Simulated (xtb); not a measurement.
**Run report: CH8BFSi2, frequency calculation (part 1 of 2)**

The run: frequency calculation of CH8BFSi2, SMILES FB([SiH3])C[SiH3]. Method and program: GFN2-xTB (xtb 6.7.1).

The geometry was optimised with GFN2-xTB.

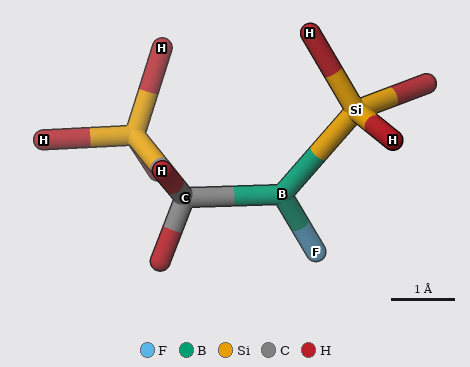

Fig. 1: The structure as given in the input (stick view, seen at a tilt). Bond lengths as drawn: B–C 1.56 Å, B–F 1.33 Å, B–Si 1.98 Å, C–H 1.09 Å, C–Si 1.92 Å and H–Si 1.46 to 1.47 Å.

### Key numbers

```tsv
quantity	value
outcome	converged
electrons treated	30
total energy	−15.670974 hartree
dispersion energy	−0.008215 hartree
basis functions	40
HOMO	−10.12 eV
LUMO	−6.84 eV
zero-point energy	0.080410 hartree
dipole moment	1.71 D
wavenumbers, lowest and highest	21 and 2990 cm⁻¹
hardware	1 thread of Intel Xeon @ 2.50GHz (Skylake/Cascade Lake), 189 GiB of memory available, shared host
wall time	1.3 s
peak memory	0.072 GiB
```

### Remarks

Settings chosen away from the usual ones: method = gfn2-xtb; task = frequencies; x = {"hess_scc_accuracy": 1}; geo = {"prev": "A"}.

### Input file (input.xyz)
```
13

F     -2.016859    -0.321075     0.747903
B     -0.765122     0.133326     0.662060
Si     0.494782    -0.253124     2.136361
C     -0.398470     0.889555    -0.651384
Si     0.126898    -0.382516    -1.987436
H      0.413978     0.733535     3.225230
H      1.898215    -0.229080     1.694754
H      0.295419    -1.562619     2.771667
H      0.428149     1.589264    -0.532079
H     -1.245783     1.438091    -1.066173
H     -0.970133    -1.311227    -2.262548
H      0.458388     0.366527    -3.202634
H      1.300739    -1.125358    -1.521022
```

### File input.inp
```
$hess
   sccacc=1
$end
```

Command:
```bash
xtb input.xyz --input input.inp --gfn2 --hess -P 1 > xtb.out 2> xtb.err
```

### What the program printed
```
* xtb version 6.7.1
   ID    Z sym.   atoms
    1    9 F      1
    2    5 B      2
    3   14 Si     3, 5
    4    6 C      4
    5    1 H      6-13

           -------------------------------------------------
          |                Calculation Setup                |
           -------------------------------------------------

          program call               : xtb input.xyz --input input.inp --gfn2 --hess -P 1
          coordinate file            : input.xyz
          omp threads                :                     1

           -------------------------------------------------
          |                 G F N 2 - x T B                 |
           -------------------------------------------------

      * Hamiltonian:
        H0-scaling (s, p, d)           1.850000    2.230000    2.230000
        zeta-weighting                 0.500000
      * Dispersion:
        s8                             2.700000
        a1                             0.520000
        a2                             5.000000
        s9                             5.000000
      * Repulsion:
        kExp                           1.500000    1.000000
        rExp                           1.000000
      * Coulomb:
        alpha                          2.000000
        third order                    shell-resolved
        anisotropic                    true
        a3                             3.000000
        a5                             4.000000
        cn-shift                       1.200000
        cn-exp                         4.000000
        max-rad                        5.000000

          ...................................................
          :                      SETUP                      :
          :.................................................:
          :  # basis functions                  40          :
          :  # atomic orbitals                  38          :
          :  # shells                           20          :
          :  # electrons                        30          :
          :  max. iterations                   250          :
          :  Hamiltonian                  GFN2-xTB          :
          :  restarted?                      false          :
          :  GBSA solvation                  false          :
          :  PC potential                    false          :
          :  electronic temp.          300.0000000     K    :
          :  accuracy                    1.0000000          :
          :  -> integral cutoff          0.2500000E+02      :
          :  -> integral neglect         0.1000000E-07      :
          :  -> SCF convergence          0.1000000E-05 Eh   :
          :  -> wf. convergence          0.1000000E-03 e    :
          :  Broyden damping             0.4000000          :
          :  net charge                          0          :
          :  unpaired electrons                  0          :
          ...................................................

 iter      E             dE          RMSdq      gap      omega  full diag
   1    -15.5166585 -0.155167E+02  0.716E+00    3.96       0.0  T
   2    -15.7473838 -0.230725E+00  0.525E+00    2.73       1.0  T
   3    -15.7856409 -0.382571E-01  0.260E+00    3.33       1.0  T
   4    -15.7802957  0.534520E-02  0.244E+00    3.00       1.0  T
   5    -15.7947961 -0.145004E-01  0.157E+00    3.11       1.0  T
   6    -15.8032167 -0.842059E-02  0.359E-01    3.29       1.0  T
   7    -15.8033928 -0.176087E-03  0.134E-01    3.28       1.0  T
   8    -15.8034024 -0.960935E-05  0.546E-02    3.28       1.0  T
   9    -15.8034053 -0.290537E-05  0.174E-02    3.28       1.6  T
  10    -15.8034057 -0.472659E-06  0.413E-03    3.28       6.7  T
  11    -15.8034057  0.786441E-08  0.227E-03    3.28      12.2  T
  12    -15.8034058 -0.159847E-07  0.976E-04    3.28      28.4  T
  13    -15.8034058 -0.118746E-08  0.269E-04    3.28     103.0  T

   *** convergence criteria satisfied after 13 iterations ***

         #    Occupation            Energy/Eh            Energy/eV
      -------------------------------------------------------------
         1        2.0000           -0.7974581             -21.6999
       ...           ...                  ...                  ...
         9        2.0000           -0.4544974             -12.3675
        10        2.0000           -0.4365557             -11.8793
        11        2.0000           -0.4329779             -11.7819
        12        2.0000           -0.4213585             -11.4657
        13        2.0000           -0.4191568             -11.4058
        14        2.0000           -0.4130892             -11.2407
        15        2.0000           -0.3718996             -10.1199 (HOMO)
        16                         -0.2512364              -6.8365 (LUMO)
        17                         -0.1882866              -5.1235
        18                         -0.1833830              -4.9901
        19                         -0.1808403              -4.9209
        20                         -0.1748792              -4.7587
       ...                                ...                  ...
        38                          0.7360928              20.0301
      -------------------------------------------------------------
                  HL-Gap            0.1206632 Eh            3.2834 eV
             Fermi-level           -0.3115680 Eh           -8.4782 eV

 SCC (total)                   0 d,  0 h,  0 min,  0.021 sec
 SCC setup                      ...        0 min,  0.000 sec (  0.680%)
 Dispersion                     ...        0 min,  0.000 sec (  0.494%)
 classical contributions        ...        0 min,  0.000 sec (  0.140%)
 integral evaluation            ...        0 min,  0.003 sec ( 15.850%)
 iterations                     ...        0 min,  0.011 sec ( 51.811%)
 molecular gradient             ...        0 min,  0.006 sec ( 30.061%)
 printout                       ...        0 min,  0.000 sec (  0.867%)

         :::::::::::::::::::::::::::::::::::::::::::::::::::::
         ::                     SUMMARY                     ::
         :::::::::::::::::::::::::::::::::::::::::::::::::::::
         :: total energy             -15.670974423326 Eh    ::
         :: gradient norm              0.000024936907 Eh/a0 ::
         :: HOMO-LUMO gap              3.283413237796 eV    ::
         ::.................................................::
         :: SCC energy               -15.803390140888 Eh    ::
         :: -> isotropic ES            0.052338747467 Eh    ::
         :: -> anisotropic ES          0.005786091433 Eh    ::
         :: -> anisotropic XC          0.002622967291 Eh    ::
         :: -> dispersion             -0.008214957663 Eh    ::
         :: repulsion energy           0.132415717562 Eh    ::
         :: add. restraining           0.000000000000 Eh    ::
         :: total charge               0.000000000000 e     ::
         :::::::::::::::::::::::::::::::::::::::::::::::::::::

           -------------------------------------------------
          |                Numerical Hessian                |
           -------------------------------------------------
step length          :   0.00500
SCC accuracy         :   1.00000
Hessian scale factor :   1.00000
frozen atoms in %    :   0.00000    0
RMS gradient         :   0.00002
estimated CPU  time      0.02 min

writing file <hessian>.

 projected vibrational frequencies (cm⁻¹)
eigval :       -0.00    -0.00    -0.00    -0.00     0.00     0.00
eigval :       21.36    55.23    99.81   112.32   194.09   321.54
eigval :      328.43   495.54   502.29   513.47   541.39   596.13
eigval :      709.87   773.73   779.95   786.49   790.51   810.92
eigval :      815.85   823.37   991.29  1083.50  1100.74  1217.93
eigval :     1457.76  2198.90  2204.14  2223.08  2253.77  2256.35
eigval :     2274.28  2972.11  2989.90
           -------------------------------------------------
          |                Property Printout                |
           -------------------------------------------------

    * Orbital Energies and Occupations

         #    Occupation            Energy/Eh            Energy/eV
      -------------------------------------------------------------
         1        2.0000           -0.7974590             -21.7000
       ...           ...                  ...                  ...
         3        2.0000           -0.7061983             -19.2166
         4        2.0000           -0.5688300             -15.4787
         5        2.0000           -0.5296609             -14.4128
         6        2.0000           -0.5067154             -13.7884
         7        2.0000           -0.5045710             -13.7301
         8        2.0000           -0.4764119             -12.9638
         9        2.0000           -0.4544972             -12.3675
        10        2.0000           -0.4365555             -11.8793
        11        2.0000           -0.4329779             -11.7819
        12        2.0000           -0.4213589             -11.4658
        13        2.0000           -0.4191572             -11.4058
        14        2.0000           -0.4130886             -11.2407
        15        2.0000           -0.3719004             -10.1199 (HOMO)
        16                         -0.2512380              -6.8365 (LUMO)
        17                         -0.1882861              -5.1235
        18                         -0.1833825              -4.9901
        19                         -0.1808400              -4.9209
        20                         -0.1748797              -4.7587
        21                         -0.1499657              -4.0808
        22                         -0.1463440              -3.9822
        23                         -0.0867606              -2.3609
        24                         -0.0844162              -2.2971
        25                         -0.0834020              -2.2695
        26                         -0.0448109              -1.2194
       ...                                ...                  ...
        38                          0.7360927              20.0301
      -------------------------------------------------------------
                  HL-Gap            0.1206624 Eh            3.2834 eV
             Fermi-level           -0.3115692 Eh           -8.4782 eV

     #   Z          covCN         q      C6AA      α(0)
     1   9 F        0.723    -0.295    12.275     4.137
     2   5 B        2.585     0.288    17.790     7.180
     3  14 Si       3.684     0.378   100.327    19.189
     4   6 C        3.622    -0.245    25.977     7.347
     5  14 Si       3.654     0.466    98.332    19.010
     6   1 H        0.916    -0.115     6.133     3.873
     7   1 H        0.916    -0.130     6.756     4.065
     8   1 H        0.917    -0.115     6.118     3.869
     9   1 H        0.925     0.018     2.760     2.598
    10   1 H        0.924     0.033     2.546     2.495
    11   1 H        0.918    -0.091     5.250     3.584
    12   1 H        0.918    -0.091     5.271     3.591
    13   1 H        0.918    -0.100     5.549     3.684

 Mol. C6AA /au·bohr⁶  :       2499.958925
 Mol. C8AA /au·bohr⁸  :      87646.614934
 Mol. α(0) /au        :         84.622429

Wiberg/Mayer (AO) data.
largest (>0.10) Wiberg bond orders for each atom
```
